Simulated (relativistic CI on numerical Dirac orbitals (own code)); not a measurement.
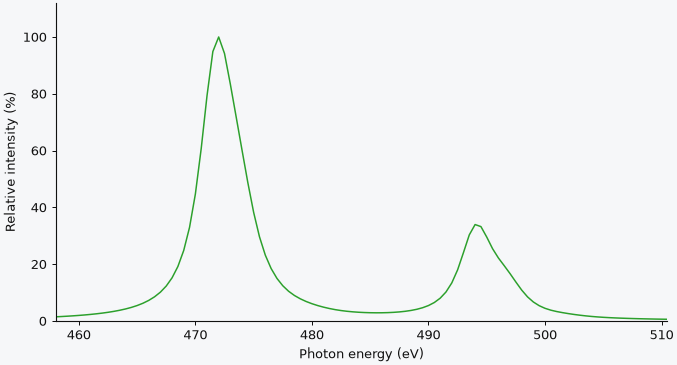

M₂,₃ X-ray absorption of Ru⁵⁺, [Kr] 4d³, in a field of D4h symmetry with 10Dq = 15,500, Ds = 1,120, Dt = −510 cm⁻¹. Multiplet model: relativistic Dirac–Coulomb–Breit theory, one configuration a step, Slater integrals scaled by 0.9, 300 K, Voigt broadening (Lorentzian 3 eV, Gaussian 0.4 eV full widths), computed with a radial Dirac CI code.

Q: Give the peaks, the centroid and the ground-state spin.

A: The main maxima lie at 472.0 eV (100) and 494.2 eV (34), heights in % of the largest; the centroid is at 478.1 eV. The lower edge holds 0.74 of the intensity (branching ratio, edges parted at 488 eV), and the core spin-orbit splitting of the orbitals is 22.7 eV. The ground state has S = 1.50.

Caveat: free-ion energies, so absolute edge positions are off by a few eV from solids.
